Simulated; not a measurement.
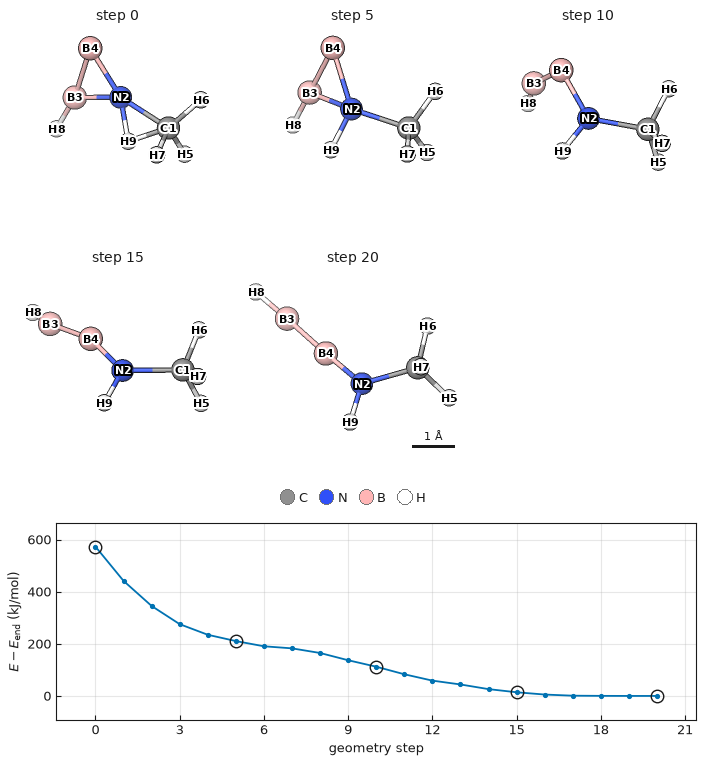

Frames of a relaxation of CH₅B₂N, marked on the history of the run. Style: ball-and-stick. Shown at a tilt.



The calculation used an electronic-structure code, RKS PBE-D4/def2-SVP.

Input file:
```yaml
crystal:
  periodic: [false, false, false]
  atoms:
    - {symbol: C, position_ang: [0.087156, 0.977320, -0.748191]}
    - {symbol: N, position_ang: [-0.016184, -0.161952, 0.123583]}
    - {symbol: B, position_ang: [0.224517, -1.534229, 0.260089]}
    - {symbol: B, position_ang: [-0.421570, -0.615680, 1.384132]}
    - {symbol: H, position_ang: [-0.004260, 0.669976, -1.791226]}
    - {symbol: H, position_ang: [-0.686317, 1.710347, -0.513689]}
    - {symbol: H, position_ang: [1.062019, 1.452704, -0.616036]}
    - {symbol: H, position_ang: [0.674817, -2.383062, -0.436751]}
    - {symbol: H, position_ang: [0.724952, 0.142506, -0.607121]}
basis:
  gaussian: {orbitals: def2-SVP}
hamiltonian: {xc: pbe, dispersion: d4}
relax: {f_tol: 0.03, max_steps: 250}
```

Command:
```bash
dft run in.yaml --threads 2 --pin off --events-out ev --progress --plain --max-ram 4352MiB
```

**Describe the path.**

Over 20 geometry steps the energy falls by 572.9 kJ/mol. The largest force component goes from 6.4 to 0.027 eV/Å. The atom that moves furthest after the best rigid fit is H8 (2.12 Å). By element the largest moves are H 2.12 Å, B 1.66 Å, N 1.11 Å, C 0.42 Å. Near-neighbour distances that change, for instance: N2–B3 1.400 → 2.899 Å, C1–H9 1.060 → 2.089 Å, B3–B4 1.589 → 1.528 Å, N2–H9 1.084 → 1.028 Å. Bonds break: C1–H9 (1.06 → 2.09 Å), N2–B3 (1.40 → 2.90 Å). Bond angles that change, for instance: N2–B4–B3 55.4° → 178.4°, C1–N2–H9 47.2° → 113.0°, B4–N2–H9 153.6° → 119.6°. Cost: 31 s on 2 threads of Intel Xeon Platinum 8259CL @ 2.50GHz, on a shared host. From step 0 to 5: H9 moves most (0.80 Å), energy −362.4 kJ/mol. From step 5 to 10: H8 moves most (0.85 Å), energy −98.3 kJ/mol. From step 10 to 15: H8 moves most (0.95 Å), energy −98.1 kJ/mol. From step 15 to 20: H atoms move most (0.50 Å), energy −14.1 kJ/mol.
